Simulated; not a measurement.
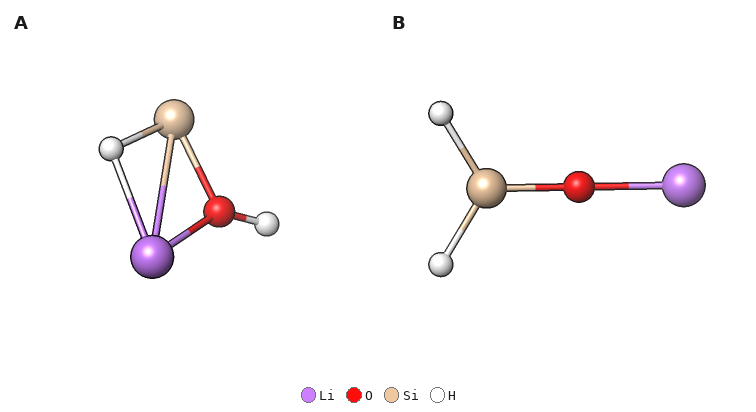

2 stationary structures of one formula. State: charge +1, singlet. Geometries: PBE0-D4/def2-TZVP. Electronic energies: PBE0-D4/def2-TZVP, without zero-point energy. No frequency run is at hand to confirm each as a minimum.

> Which is lowest in energy, and by how much?

B is lowest (C2v); A lies 0.710 eV above it (Cs).

Give E(B) − E(A) in eV at these levels too: PBE-D4/def2-TZVPP; ωB97M-V/def2-TZVPP; r2SCAN-D4/def2-TZVPP; B3LYP-D4/def2-TZVPP; RHF-CCSD(T) (frozen core)/def2-TZVPP; PBE0-D4/def2-TZVPP; PBE0-D4/def2-TZVP.

```tsv
level	E(B) − E(A) (eV)
PBE-D4/def2-TZVPP	−0.641
ωB97M-V/def2-TZVPP	−0.594
r2SCAN-D4/def2-TZVPP	−0.828
B3LYP-D4/def2-TZVPP	−0.710
RHF-CCSD(T) (frozen core)/def2-TZVPP	−0.687
PBE0-D4/def2-TZVPP	−0.671
PBE0-D4/def2-TZVP	−0.710
```

Timing: 14 timed runs behind this (inputs of 5 atoms) took 0.65 to 7 s of wall time each (median 1.5 s), on 2 threads of Arm Neoverse V2. The hosts were shared, so the times are rough. The program was a development build.
